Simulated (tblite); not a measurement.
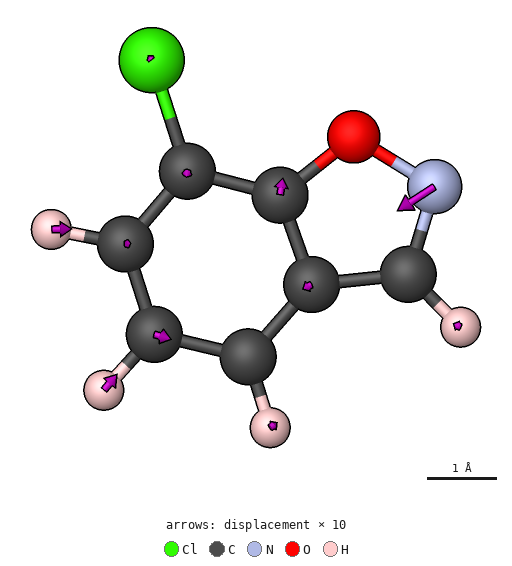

A relaxation of C7H4ClNO. The starting structure is drawn; purple arrows show the displacements, 10 times their true length. The two geometries are superimposed by the best rigid fit.

A ball-and-stick model, seen face on.

The calculation used GFN2-xTB geometry optimisation, gas phase (tblite 0.8.0). 

### Which element moves most?

Nitrogen: up to 0.067 Å, against 0.032 Å for hydrogen.

### What happened in the run?

Over 16 geometry steps the energy falls by 4.28 kcal/mol. The atom that moves furthest after the best rigid fit is the N atom (0.067 Å). By element the largest moves are N 0.067 Å, H 0.032 Å, C 0.028 Å, Cl 0.010 Å, O 0.008 Å. Among the contacts that change: C–N 1.339 → 1.294 Å, C–C 1.407 → 1.376 Å, C–O 1.370 → 1.343 Å, C–C 1.384 → 1.410 Å. Among the angles between lasting bonds that change: C–N–O 104.9° → 109.0°, C–C–C 123.9° → 121.3°, C–C–O 127.1° → 129.4°.
